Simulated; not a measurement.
# Run report: Zn30Y2Se32, geometry relaxation (part 1 of 2)

- system: Zn30Y2Se32 (defect cell, 64 atoms in the cell)
- method: DFT, PBEsol, PAW, plane waves

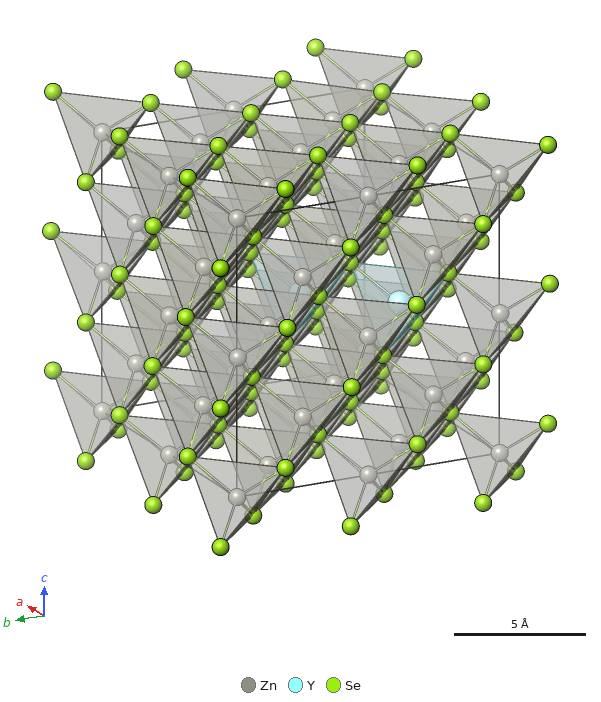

The input geometry (polyhedral view of the cell of the calculation, seen at an oblique angle; polyhedra are completed across the faces of the cell). An atom can appear more than once, as a periodic image.

Results in brief:

| quantity | value |
| --- | --- |
| outcome | converged |
| electrons treated | 894 |
| free energy | −279636.2886 eV |
| Fermi energy | 8.635 eV |
| largest force (length of the vector) at the end | 0.014 eV/Å |
| hardware | 1 × NVIDIA H100 80GB HBM3, 4 threads of AMD EPYC, 45 GiB of memory available, shared host |
| wall time | 49 s (CPU time 60 s) |
| peak memory | 1.7 GiB |

Notes:

The k-point mesh is coarse for a cell of this size, so the results may not be converged.

The input:
```yaml
crystal:
  lattice:
    - [11.266746, 0.000000, 0.000000]
    - [0.000000, 11.266746, 0.000000]
    - [0.000000, 0.000000, 11.266746]
  atoms:
    - { symbol: Zn, position: [0.001445, 0.997688, 0.999053] }
    - { symbol: Zn, position: [0.999120, 0.996461, 0.500637] }
    - { symbol: Zn, position: [0.999029, 0.499016, 0.001593] }
    - { symbol: Zn, position: [0.000639, 0.498879, 0.497440] }
    - { symbol: Zn, position: [0.499423, 0.000202, 0.998020] }
    - { symbol: Zn, position: [0.499029, 0.000221, 0.497748] }
    - { symbol: Zn, position: [0.501335, 0.498721, 0.002511] }
    - { symbol: Zn, position: [0.251752, 0.251924, 0.998411] }
    - { symbol: Zn, position: [0.249409, 0.752172, 0.999176] }
    - { symbol: Zn, position: [0.249942, 0.749685, 0.498816] }
    - { symbol: Zn, position: [0.748280, 0.249846, 0.001298] }
    - { symbol: Zn, position: [0.751712, 0.250996, 0.500350] }
    - { symbol: Zn, position: [0.751457, 0.752297, 0.000530] }
    - { symbol: Zn, position: [0.752628, 0.749547, 0.496783] }
    - { symbol: Zn, position: [0.249356, 0.999883, 0.252337] }
    - { symbol: Zn, position: [0.245756, 0.998413, 0.749994] }
    - { symbol: Zn, position: [0.248792, 0.500795, 0.251500] }
    - { symbol: Zn, position: [0.248783, 0.498547, 0.754565] }
    - { symbol: Zn, position: [0.749269, 0.997895, 0.247981] }
    - { symbol: Zn, position: [0.749394, 0.998796, 0.751039] }
    - { symbol: Zn, position: [0.753228, 0.501827, 0.250297] }
    - { symbol: Zn, position: [0.747137, 0.501417, 0.749557] }
    - { symbol: Zn, position: [0.999516, 0.250828, 0.249286] }
    - { symbol: Zn, position: [0.000562, 0.251141, 0.752129] }
    - { symbol: Zn, position: [0.998501, 0.748959, 0.248747] }
    - { symbol: Zn, position: [0.000191, 0.748661, 0.749537] }
    - { symbol: Zn, position: [0.503090, 0.252197, 0.248192] }
    - { symbol: Zn, position: [0.499929, 0.251119, 0.754314] }
    - { symbol: Zn, position: [0.499934, 0.749753, 0.247708] }
    - { symbol: Zn, position: [0.498820, 0.751989, 0.748801] }
    - { symbol: Y, position: [0.500903, 0.500213, 0.497253] }
    - { symbol: Y, position: [0.250323, 0.251240, 0.502592] }
    - { symbol: Se, position: [0.122588, 0.123123, 0.126857] }
    - { symbol: Se, position: [0.125631, 0.129174, 0.627212] }
    - { symbol: Se, position: [0.123660, 0.626362, 0.127507] }
    - { symbol: Se, position: [0.121795, 0.624940, 0.624347] }
    - { symbol: Se, position: [0.624261, 0.125328, 0.121007] }
    - { symbol: Se, position: [0.624799, 0.123661, 0.624568] }
    - { symbol: Se, position: [0.624832, 0.624330, 0.124583] }
    - { symbol: Se, position: [0.625444, 0.629245, 0.625879] }
    - { symbol: Se, position: [0.375667, 0.374585, 0.126945] }
    - { symbol: Se, position: [0.374855, 0.375413, 0.626771] }
    - { symbol: Se, position: [0.378254, 0.875260, 0.123023] }
    - { symbol: Se, position: [0.376531, 0.877662, 0.624612] }
    - { symbol: Se, position: [0.878820, 0.373106, 0.127581] }
    - { symbol: Se, position: [0.876267, 0.377699, 0.629099] }
    - { symbol: Se, position: [0.875608, 0.877838, 0.123915] }
    - { symbol: Se, position: [0.874156, 0.871601, 0.625397] }
    - { symbol: Se, position: [0.374340, 0.128300, 0.374443] }
    - { symbol: Se, position: [0.376668, 0.124207, 0.875231] }
    - { symbol: Se, position: [0.374534, 0.624158, 0.376255] }
    - { symbol: Se, position: [0.373796, 0.621813, 0.873114] }
    - { symbol: Se, position: [0.876751, 0.124003, 0.375438] }
    - { symbol: Se, position: [0.875717, 0.124929, 0.878808] }
    - { symbol: Se, position: [0.872691, 0.627057, 0.374564] }
    - { symbol: Se, position: [0.877248, 0.628535, 0.874444] }
    - { symbol: Se, position: [0.125424, 0.378415, 0.371656] }
    - { symbol: Se, position: [0.122013, 0.375210, 0.874897] }
    - { symbol: Se, position: [0.125246, 0.878094, 0.373366] }
    - { symbol: Se, position: [0.122624, 0.873931, 0.876019] }
    - { symbol: Se, position: [0.625430, 0.373808, 0.375985] }
    - { symbol: Se, position: [0.621973, 0.376617, 0.877759] }
    - { symbol: Se, position: [0.627383, 0.874069, 0.375906] }
    - { symbol: Se, position: [0.629941, 0.875053, 0.875200] }
  symmetry: { detect: false }
kpoints:
  mp_grid: { grid: [1, 1, 1], shift: [0.25, 0.25, 0.25] }
hamiltonian:
  xc: pbesol
scf:
  occupations: { method: fermi_dirac, width: 0.01 }
relax:
  f_tol: 0.03
  max_steps: 80
  escape_saddle: false
  adjacent_minimum: "off"
output:
  forces: true
  eigenvalues: true
  populations: true
  write_density: true
  write_potential: true
  elf: true
  volumetric_format: npy
```

Launched with:
```bash
dft run in.yaml --threads 4 --pin off --max-ram 42750MiB --runs-dir r --events-out ev --progress --plain --backend cuda --devices 0, --max-vram 37GiB
```

Log:
```
Pseudopotentials: kind: paw
Functional definition: PBEsol
  exchange = pbesol_x
  correlation = pbesol_c
Crystal: 64 atoms, lattice volume = 1430.196 Å³
Basis set: ecut = 420 eV, 28017 PW (Γ), exchange–correlation on 160×160×160 points (8 copies of the dense FFT grid, shifted against one another)
Bands: 537, of which v1, the nominal top of the filled ones, is band 447 counted from 1 (446 counted from 0)
Symmetry: 1 space group operations
k-points: 1
Non-local potential: Zn, projectors of the file, l = 0: 2, l = 1: 2, l = 2: 3, l = 3: 1
Non-local potential: Y, projectors of the file, l = 0: 3, l = 1: 2, l = 2: 2, l = 3: 1
Non-local potential: Se, projectors of the file, l = 0: 2, l = 1: 2, l = 2: 3, l = 3: 1
PAW form: soft (Blöchl's): semilocal exchange-correlation on the pseudo side does not see the compensation charge
PAW frozen core: Zn, regenerated for the run's functional, and the local potential with it (the file was generated under x = pbe(κ = 0.804, μ = 0.2195149727645171), c = pbe(β = 0.06672455060314922))
PAW frozen core: Y, regenerated for the run's functional, and the local potential with it (the file was generated under x = pbe(κ = 0.804, μ = 0.2195149727645171), c = pbe(β = 0.06672455060314922))
PAW frozen core: Se, regenerated for the run's functional, and the local potential with it (the file was generated under x = pbe(κ = 0.804, μ = 0.2195149727645171), c = pbe(β = 0.06672455060314922))
PAW one-centre angular grid: Zn, 590 points (default); XC on 64 Gauss nodes
PAW one-centre angular grid: Y, 590 points (default); XC on 64 Gauss nodes
PAW one-centre angular grid: Se, 590 points (default); XC on 64 Gauss nodes
Initial density: superposition of atomic densities (neutral atoms: chi_scale 0, normalization atom), corrected by the library's trained network
Initial wavefunctions: pseudopotential atomic-orbital guess
Functional: x = pbesol(κ = 0.804, μ = 0.12345679012345678), c = pbesol(β = 0.046)
SCF iter   1: F=—  HF=-279632.232163 eV  |F-HF|=—  |Δ(HF+E_count)|=         —  Δρ=5.13e-3  dr2=7.46e-1  ethr=1.77e-3  ⟨swp⟩=6.0  Hψ=2089  notcnv=0  defer=6
preconditioner: auto → LDOS  [insulator: Δε(μ)=0.062 eV  Ē_g=11.050 eV  σ=0.010 eV  W_gap=0.91  n_scr=388 (ndim 8)  ℏωp=23.4 eV  f_vac=0.103  D(μ)=17.67/eV (n_scr^D=80)  ε∞_Penn≈5.5  β→1.0]
SCF iter   2: F=—  HF=-279632.234309 eV  |F-HF|=—  |Δ(HF+E_count)|=   2.15e-3  Δρ=4.95e-3  dr2=2.58e-1  ethr=8.34e-5  ⟨swp⟩=2.0  Hψ=901  notcnv=0  defer=82
SCF iter   3: F=—  HF=-279632.139593 eV  |F-HF|=—  |Δ(HF+E_count)|=   9.47e-2  Δρ=2.24e-3  dr2=6.54e-2  ethr=2.88e-5  ⟨swp⟩=3.0  Hψ=712  notcnv=0  defer=82
SCF iter   4: F=—  HF=-279632.119252 eV  |F-HF|=—  |Δ(HF+E_count)|=   2.03e-2  Δρ=3.16e-4  dr2=1.64e-3  ethr=7.31e-6  ⟨swp⟩=2.0  Hψ=710  notcnv=0  defer=82
SCF iter   5: F=—  HF=-279632.118563 eV  |F-HF|=—  |Δ(HF+E_count)|=   6.89e-4  Δρ=1.33e-4  dr2=3.65e-4  ethr=1.83e-7  ⟨swp⟩=2.0  Hψ=822  notcnv=0  defer=82
SCF iter   6: F=—  HF=-279632.118585 eV  |F-HF|=—  |Δ(HF+E_count)|=   2.15e-5  Δρ=6.73e-5  dr2=7.97e-5  ethr=4.08e-8  ⟨swp⟩=2.0  Hψ=753  notcnv=0  defer=82
SCF iter   7: F=-279632.118569 eV  HF=-279632.118572 eV  |F-HF|=2.15e-6  |Δ(HF+E_count)|=   1.32e-5  Δρ=2.38e-5  dr2=1.04e-5  ethr=2.52e-9  ⟨swp⟩=16.0  Hψ=6000  notcnv=0
SCF 1 converged in 7 iterations: F = -279632.118569 eV  dr2 = 1.04e-5
  greatest PAW one-centre occupation: 1.000 electrons in one spin orbital (limit 2), on the Se atom at site 41 (counted from 0), in its partial waves of l = 2
relax step   1: F+E_penalty+E_count = -279632.11856943 eV  Δ(F+E_penalty+E_count) = +0.000e0 eV  max|allowed force component| = 3.272e0 eV/Å  Δτ_max = 0.0000 Å  (7 SCF iters, dr2 threshold 2.25e-5 eV, accepted)
Initial density: handed on by an earlier stage of this run
Initial wavefunctions: those handed on with the density
iter 1 solved again at ethr=9.96e-5 eV; its pass at ethr=3.10e-3 eV (dr2=8.90e-1 eV) is discarded
SCF iter   1: F=—  HF=-279635.100448 eV  |F-HF|=—  |Δ(HF+E_count)|=         —  Δρ=7.90e-3  dr2=8.73e-1  ethr=9.96e-5  ⟨swp⟩=1.0  Hψ=1795  notcnv=0  defer=82
preconditioner: auto → Resta (q_TF=auto, 2.523 Å⁻¹)  ε∞=5.5  [insulator: Δε(μ)=0.107 eV  Ē_g=11.102 eV  σ=0.010 eV  W_gap=0.99  n_scr=388 (ndim 8)  ℏωp=23.4 eV  f_vac=0.090  D(μ)=1.89/eV (n_scr^D=0)  ε∞_Penn≈5.5]
SCF iter   2: F=—  HF=-279634.948481 eV  |F-HF|=—  |Δ(HF+E_count)|=   1.52e-1  Δρ=5.55e-3  dr2=1.42e0  ethr=9.77e-5  ⟨swp⟩=4.0  Hψ=751  notcnv=0  defer=82
preconditioner: auto → LDOS  [insulator: Δε(μ)=0.092 eV  Ē_g=11.099 eV  σ=0.010 eV  W_gap=0.98  n_scr=388 (ndim 8)  ℏωp=23.4 eV  f_vac=0.090  D(μ)=4.00/eV (n_scr^D=6)  ε∞_Penn≈5.5  β→1.0]
SCF iter   3: F=—  HF=-279634.897231 eV  |F-HF|=—  |Δ(HF+E_count)|=   5.12e-2  Δρ=2.44e-3  dr2=5.94e-1  ethr=9.77e-5  ⟨swp⟩=4.0  Hψ=804  notcnv=0  defer=82
SCF iter   4: F=—  HF=-279634.857807 eV  |F-HF|=—  |Δ(HF+E_count)|=   3.94e-2  Δρ=6.34e-4  dr2=1.11e-2  ethr=6.64e-5  ⟨swp⟩=3.0  Hψ=627  notcnv=0  defer=82
SCF iter   5: F=—  HF=-279634.858113 eV  |F-HF|=—  |Δ(HF+E_count)|=   3.06e-4  Δρ=3.35e-4  dr2=3.13e-3  ethr=1.25e-6  ⟨swp⟩=2.0  Hψ=709  notcnv=0  defer=82
SCF iter   6: F=—  HF=-279634.858234 eV  |F-HF|=—  |Δ(HF+E_count)|=   1.21e-4  Δρ=2.24e-4  dr2=1.03e-3  ethr=3.50e-7  ⟨swp⟩=2.0  Hψ=736  notcnv=0  defer=82
SCF iter   7: F=—  HF=-279634.858092 eV  |F-HF|=—  |Δ(HF+E_count)|=   1.42e-4  Δρ=8.09e-5  dr2=2.09e-4  ethr=1.15e-7  ⟨swp⟩=2.0  Hψ=702  notcnv=0  defer=82
SCF iter   8: F=—  HF=-279634.858088 eV  |F-HF|=—  |Δ(HF+E_count)|=   4.55e-6  Δρ=5.07e-5  dr2=1.00e-4  ethr=2.34e-8  ⟨swp⟩=2.0  Hψ=541  notcnv=0  defer=82
SCF iter   9: F=-279634.858047 eV  HF=-279634.858086 eV  |F-HF|=3.94e-5  |Δ(HF+E_count)|=   1.50e-6  Δρ=3.60e-5  dr2=5.31e-5  ethr=1.12e-8  ⟨swp⟩=18.0  Hψ=6417  notcnv=0
SCF 2 converged in 9 iterations: F = -279634.858047 eV  dr2 = 5.31e-5
relax step   2: F+E_penalty+E_count = -279634.85804682 eV  Δ(F+E_penalty+E_count) = -2.739e0 eV  max|allowed force component| = 1.053e0 eV/Å  Δτ_max = 0.1985 Å  (9 SCF iters, dr2 threshold 1.00e-4 eV, accepted)
preconditioner: auto → Resta (q_TF=auto, 2.523 Å⁻¹)  ε∞=5.5  [insulator: Δε(μ)=0.184 eV  Ē_g=11.097 eV  σ=0.010 eV  W_gap=1.00  n_scr=388 (ndim 8)  ℏωp=23.4 eV  f_vac=0.089  D(μ)=0.04/eV (n_scr^D=0)  ε∞_Penn≈5.5]
relax step   3: F+E_penalty+E_count = -279635.35967903 eV  Δ(F+E_penalty+E_count) = -5.016e-1 eV  max|allowed force component| = 3.802e-1 eV/Å  Δτ_max = 0.1794 Å  (7 SCF iters, dr2 threshold 6.93e-5 eV, accepted)
preconditioner: auto → Resta (q_TF=auto, 2.523 Å⁻¹)  ε∞=5.5  [insulator: Δε(μ)=0.492 eV  Ē_g=11.087 eV  σ=0.010 eV  W_gap=1.00  n_scr=388 (ndim 8)  ℏωp=23.4 eV  f_vac=0.091  D(μ)=0.00/eV (n_scr^D=0)  ε∞_Penn≈5.5]
relax step   4: F+E_penalty+E_count = -279635.56169354 eV  Δ(F+E_penalty+E_count) = -2.020e-1 eV  max|allowed force component| = 3.164e-1 eV/Å  Δτ_max = 0.1974 Å  (8 SCF iters, dr2 threshold 1.50e-5 eV, accepted)
preconditioner: auto → Resta (q_TF=auto, 2.523 Å⁻¹)  ε∞=5.5  [insulator: Δε(μ)=0.585 eV  Ē_g=11.096 eV  σ=0.010 eV  W_gap=1.00  n_scr=388 (ndim 8)  ℏωp=23.4 eV  f_vac=0.092  D(μ)=0.00/eV (n_scr^D=0)  ε∞_Penn≈5.5]
relax step   5: F+E_penalty+E_count = -279635.68319048 eV  Δ(F+E_penalty+E_count) = -1.215e-1 eV  max|allowed force component| = 3.702e-1 eV/Å  Δτ_max = 0.1952 Å  (8 SCF iters, dr2 threshold 1.31e-5 eV, accepted)
preconditioner: auto → Resta (q_TF=auto, 2.523 Å⁻¹)  ε∞=5.5  [insulator: Δε(μ)=0.448 eV  Ē_g=11.106 eV  σ=0.010 eV  W_gap=1.00  n_scr=388 (ndim 8)  ℏωp=23.4 eV  f_vac=0.091  D(μ)=0.00/eV (n_scr^D=0)  ε∞_Penn≈5.5]
relax step   6: F+E_penalty+E_count = -279635.80847795 eV  Δ(F+E_penalty+E_count) = -1.253e-1 eV  max|allowed force component| = 1.295e-1 eV/Å  Δτ_max = 0.2000 Å  (6 SCF iters, dr2 threshold 9.49e-5 eV, accepted)
preconditioner: auto → Resta (q_TF=auto, 2.523 Å⁻¹)  ε∞=5.5  [insulator: Δε(μ)=0.489 eV  Ē_g=11.101 eV  σ=0.010 eV  W_gap=1.00  n_scr=388 (ndim 8)  ℏωp=23.4 eV  f_vac=0.092  D(μ)=0.00/eV (n_scr^D=0)  ε∞_Penn≈5.5]
relax step   7: F+E_penalty+E_count = -279635.83051983 eV  Δ(F+E_penalty+E_count) = -2.204e-2 eV  max|allowed force component| = 1.373e-1 eV/Å  Δτ_max = 0.0362 Å  (6 SCF iters, dr2 threshold 2.06e-6 eV, accepted)
preconditioner: auto → Resta (q_TF=auto, 2.523 Å⁻¹)  ε∞=5.5  [insulator: Δε(μ)=0.825 eV  Ē_g=11.093 eV  σ=0.010 eV  W_gap=1.00  n_scr=388 (ndim 8)  ℏωp=23.4 eV  f_vac=0.092  D(μ)=0.00/eV (n_scr^D=0)  ε∞_Penn≈5.5]
relax step   8: F+E_penalty+E_count = -279635.90002254 eV  Δ(F+E_penalty+E_count) = -6.950e-2 eV  max|allowed force component| = 1.351e-1 eV/Å  Δτ_max = 0.1951 Å  (8 SCF iters, dr2 threshold 2.31e-6 eV, accepted)
preconditioner: auto → Resta (q_TF=auto, 2.523 Å⁻¹)  ε∞=5.5  [insulator: Δε(μ)=0.967 eV  Ē_g=11.086 eV  σ=0.010 eV  W_gap=1.00  n_scr=388 (ndim 8)  ℏωp=23.4 eV  f_vac=0.092  D(μ)=0.00/eV (n_scr^D=0)  ε∞_Penn≈5.5]
relax step   9: F+E_penalty+E_count = -279635.95881839 eV  Δ(F+E_penalty+E_count) = -5.880e-2 eV  max|allowed force component| = 1.894e-1 eV/Å  Δτ_max = 0.1957 Å  (7 SCF iters, dr2 threshold 1.77e-5 eV, accepted)
preconditioner: auto → Resta (q_TF=auto, 2.523 Å⁻¹)  ε∞=5.5  [insulator: Δε(μ)=1.233 eV  Ē_g=11.079 eV  σ=0.010 eV  W_gap=1.00  n_scr=388 (ndim 8)  ℏωp=23.4 eV  f_vac=0.092  D(μ)=0.00/eV (n_scr^D=0)  ε∞_Penn≈5.5]
relax step  10: F+E_penalty+E_count = -279636.08221936 eV  Δ(F+E_penalty+E_count) = -1.234e-1 eV  max|allowed force component| = 2.466e-1 eV/Å  Δτ_max = 0.1947 Å  (6 SCF iters, dr2 threshold 3.48e-5 eV, accepted)
preconditioner: auto → Resta (q_TF=auto, 2.523 Å⁻¹)  ε∞=5.5  [insulator: Δε(μ)=1.436 eV  Ē_g=11.077 eV  σ=0.010 eV  W_gap=1.00  n_scr=388 (ndim 8)  ℏωp=23.4 eV  f_vac=0.092  D(μ)=0.00/eV (n_scr^D=0)  ε∞_Penn≈5.5]
relax step  11: F+E_penalty+E_count = -279636.22199117 eV  Δ(F+E_penalty+E_count) = -1.398e-1 eV  max|allowed force component| = 2.561e-1 eV/Å  Δτ_max = 0.1945 Å  (6 SCF iters, dr2 threshold 6.08e-5 eV, accepted)
preconditioner: auto → Resta (q_TF=auto, 2.523 Å⁻¹)  ε∞=5.5  [insulator: Δε(μ)=1.488 eV  Ē_g=11.080 eV  σ=0.010 eV  W_gap=1.00  n_scr=388 (ndim 8)  ℏωp=23.4 eV  f_vac=0.092  D(μ)=0.00/eV (n_scr^D=0)  ε∞_Penn≈5.5]
relax step  12: F+E_penalty+E_count = -279636.24454933 eV  Δ(F+E_penalty+E_count) = -2.256e-2 eV  max|allowed force component| = 2.450e-1 eV/Å  Δτ_max = 0.1185 Å  (6 SCF iters, dr2 threshold 6.56e-5 eV, accepted)
preconditioner: auto → Resta (q_TF=auto, 2.523 Å⁻¹)  ε∞=5.5  [insulator: Δε(μ)=1.613 eV  Ē_g=11.085 eV  σ=0.010 eV  W_gap=1.00  n_scr=388 (ndim 8)  ℏωp=23.4 eV  f_vac=0.092  D(μ)=0.00/eV (n_scr^D=0)  ε∞_Penn≈5.5]
relax step  13: F+E_penalty+E_count = -279636.23009508 eV  Δ(F+E_penalty+E_count) = +1.445e-2 eV  max|allowed force component| = 2.404e-1 eV/Å  Δτ_max = 0.0797 Å  (6 SCF iters, dr2 threshold 5.50e-5 eV, rejected (line search))
preconditioner: auto → Resta (q_TF=auto, 2.523 Å⁻¹)  ε∞=5.5  [insulator: Δε(μ)=1.511 eV  Ē_g=11.095 eV  σ=0.010 eV  W_gap=1.00  n_scr=388 (ndim 8)  ℏωp=23.4 eV  f_vac=0.092  D(μ)=0.00/eV (n_scr^D=0)  ε∞_Penn≈5.5]
relax step  14: F+E_penalty+E_count = -279636.28288796 eV  Δ(F+E_penalty+E_count) = -3.834e-2 eV  max|allowed force component| = 4.508e-2 eV/Å  Δτ_max = 0.0382 Å  (9 SCF iters, accepted)
preconditioner: auto → Resta (q_TF=auto, 2.523 Å⁻¹)  ε∞=5.5  [insulator: Δε(μ)=1.530 eV  Ē_g=11.085 eV  σ=0.010 eV  W_gap=1.00  n_scr=388 (ndim 8)  ℏωp=23.4 eV  f_vac=0.092  D(μ)=0.00/eV (n_scr^D=0)  ε∞_Penn≈5.5]
relax step  15: F+E_penalty+E_count = -279636.28760636 eV  Δ(F+E_penalty+E_count) = -4.718e-3 eV  max|allowed force component| = 3.348e-2 eV/Å  Δτ_max = 0.0327 Å  (8 SCF iters, accepted)
preconditioner: auto → Resta (q_TF=auto, 2.523 Å⁻¹)  ε∞=5.5  [insulator: Δε(μ)=1.516 eV  Ē_g=11.090 eV  σ=0.010 eV  W_gap=1.00  n_scr=388 (ndim 8)  ℏωp=23.4 eV  f_vac=0.092  D(μ)=0.00/eV (n_scr^D=0)  ε∞_Penn≈5.5]
SCF iter   2: F=—  HF=-279636.285485 eV  |F-HF|=—  |Δ(HF+E_count)|=   2.02e-2  Δρ=1.23e-3  dr2=1.52e-2  ethr=8.56e-6  ⟨swp⟩=3.0  Hψ=970  notcnv=0  defer=86
SCF iter   3: F=—  HF=-279636.283342 eV  |F-HF|=—  |Δ(HF+E_count)|=   2.14e-3  Δρ=1.94e-4  dr2=3.85e-4  ethr=1.70e-6  ⟨swp⟩=4.0  Hψ=807  notcnv=0  defer=86
SCF iter   4: F=—  HF=-279636.282359 eV  |F-HF|=—  |Δ(HF+E_count)|=   9.82e-4  Δρ=1.57e-4  dr2=2.22e-4  ethr=4.31e-8  ⟨swp⟩=2.0  Hψ=798  notcnv=0  defer=86
SCF iter   5: F=—  HF=-279636.282279 eV  |F-HF|=—  |Δ(HF+E_count)|=   8.06e-5  Δρ=3.38e-5  dr2=1.57e-5  ethr=2.49e-8  ⟨swp⟩=2.0  Hψ=698  notcnv=0  defer=86
SCF iter   6: F=—  HF=-279636.283853 eV  |F-HF|=—  |Δ(HF+E_count)|=   1.57e-3  Δρ=1.18e-5  dr2=3.30e-6  ethr=1.76e-9  ⟨swp⟩=2.0  Hψ=873  notcnv=0  defer=86
SCF iter   7: F=—  HF=-279636.283855 eV  |F-HF|=—  |Δ(HF+E_count)|=   2.04e-6  Δρ=5.55e-6  dr2=7.12e-7  ethr=3.69e-10  ⟨swp⟩=2.0  Hψ=787  notcnv=0  defer=86
SCF iter   8: F=—  HF=-279636.283856 eV  |F-HF|=—  |Δ(HF+E_count)|=   4.26e-7  Δρ=5.30e-6  dr2=2.71e-7  ethr=7.97e-11  ⟨swp⟩=2.0  Hψ=784  notcnv=0  defer=86
SCF iter   9: F=-279636.283856 eV  HF=-279636.283856 eV  |F-HF|=3.90e-9  |Δ(HF+E_count)|=   1.33e-7  Δρ=1.27e-6  dr2=2.56e-8  ethr=1.12e-11  ⟨swp⟩=14.0  Hψ=4204  notcnv=0
SCF 16 converged in 9 iterations: F = -279636.283856 eV  dr2 = 2.56e-8
  greatest PAW one-centre occupation: 1.000 electrons in one spin orbital (limit 2), on the Se atom at site 40 (counted from 0), in its partial waves of l = 2
relax step  16: F+E_penalty+E_count = -279636.28385562 eV  Δ(F+E_penalty+E_count) = +3.751e-3 eV  max|allowed force component| = 7.968e-2 eV/Å  Δτ_max = 0.0935 Å  (9 SCF iters, rejected (line search))
```
